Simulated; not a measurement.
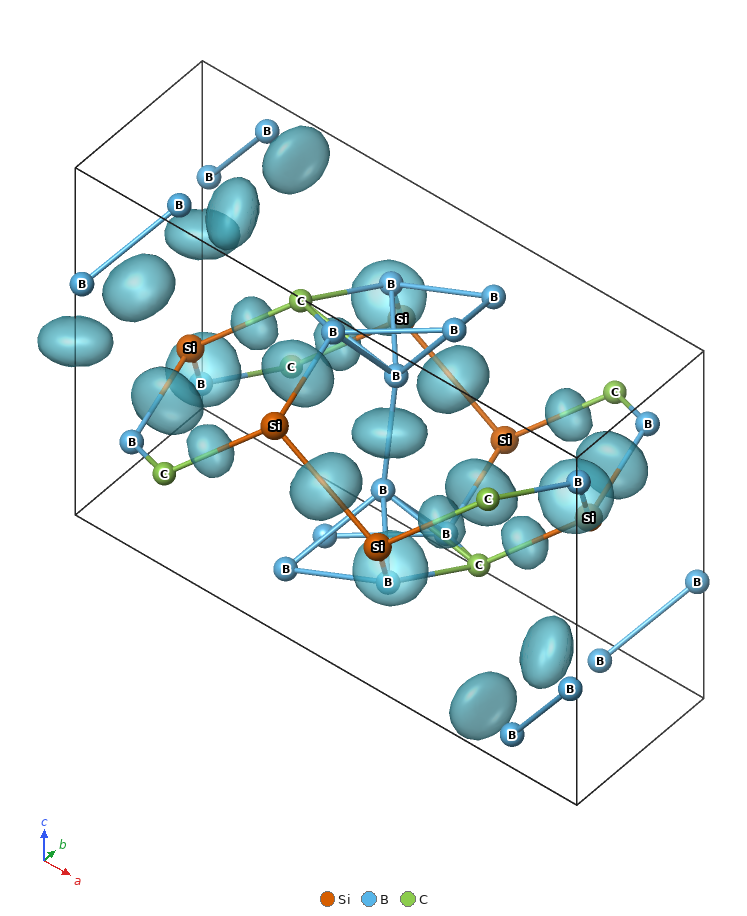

SiB₅C. Isosurface of the electron localisation function at 0.9 (cyan), seen slightly off an axis. Core shells and regions of very low density are left out. Sticks mark near contacts.

Space group C2/m; a generated structure, not necessarily the stable one; changed on purpose from its base cell (volume × 1.03, shape and atoms relaxed); computed pressure about −6 GPa in this cell.

Computed with DFT PBE, scalar-relativistic, plane waves, PAW.

In a PAW calculation such maps are meaningful between the atoms, not at the nuclei.

```xyz
28
Lattice="8.6524 0.0000 -0.0104 0.0000 6.1640 0.0000 -2.3277 0.0000 4.7915" Properties=species:S:1:pos:R:3 pbc="T T T"
Si    2.0676    0.0000    2.8154
Si    6.3938    3.0820    2.8102
Si   -0.0691    3.0820    1.9709
Si    4.2571    0.0000    1.9656
B    -0.8367    0.9524    4.7167
B     3.4895    4.0344    4.7114
B    -0.8367    5.2116    4.7167
B     3.4895    2.1296    4.7114
B    -1.4596    0.0000    3.2383
B     2.8666    3.0820    3.2331
B     1.9581    1.6765    3.8983
B     6.2843    4.7585    3.8931
B     1.9581    4.4875    3.8983
B     6.2843    1.4055    3.8931
B     2.8352    4.0344    0.0696
B     7.1614    0.9524    0.0644
B     2.8352    2.1296    0.0696
B     7.1614    5.2116    0.0644
B     3.4581    3.0820    1.5480
B     7.7844    0.0000    1.5428
B     0.0405    4.7585    0.8879
B     4.3667    1.6765    0.8827
B     0.0405    1.4055    0.8879
B     4.3667    4.4875    0.8827
C     0.9129    0.0000    1.2791
C     5.2391    3.0820    1.2738
C     1.0857    3.0820    3.5072
C     5.4119    0.0000    3.5020
```

> What do the ELF domains correspond to?

The ELF exceeds this value in six regions between bonded B–B atoms (shared pairs), eight regions between bonded B–Si atoms (shared pairs), four regions between bonded C–Si atoms (shared pairs) and two regions between bonded Si–Si atoms (shared pairs), counted in one cell of 28 atoms. Regions shared between cells count once.

Values along some short contacts:
B–C (1.70 Å): the ELF peaks at about 0.85 between the atoms. B–B (1.78 Å): the ELF peaks at about 0.85 between the atoms.

The PBE fixed-volume relaxation behind this (14 atoms in its input) took 2.7 min of wall time on one thread of Intel Xeon at 2.5 GHz (Skylake/Cascade Lake), with a peak memory of 0.58 GiB. Launch command: `dft run input.yaml --threads 1 --pin off --max-ram 2560MiB --backend cpu --events-out ev --progress --plain --runs-dir out`. The host was shared with other jobs. The program was a development build.
